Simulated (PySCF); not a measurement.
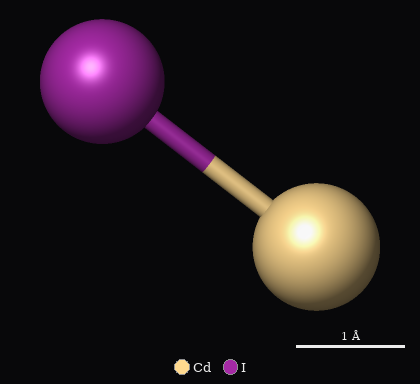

A diatomic species, drawn at its PBE/STO-3G (UKS) bond length. The species is neutral and a spin doublet. Singly occupied orbitals: σ↑. Program: PySCF 2.14.0; non-relativistic.

Give the equilibrium distance, the harmonic wavenumber and the dissociation energy to ground-configuration atoms with PBE/STO-3G (UKS); PBEsol/STO-3G (UKS).

The species is CdI.

```
              level  r_e (Å)  ω_e (cm⁻¹)  D_e (eV)
   PBE/STO-3G (UKS)    2.527         239      3.85
PBEsol/STO-3G (UKS)    2.503         246      4.09
```
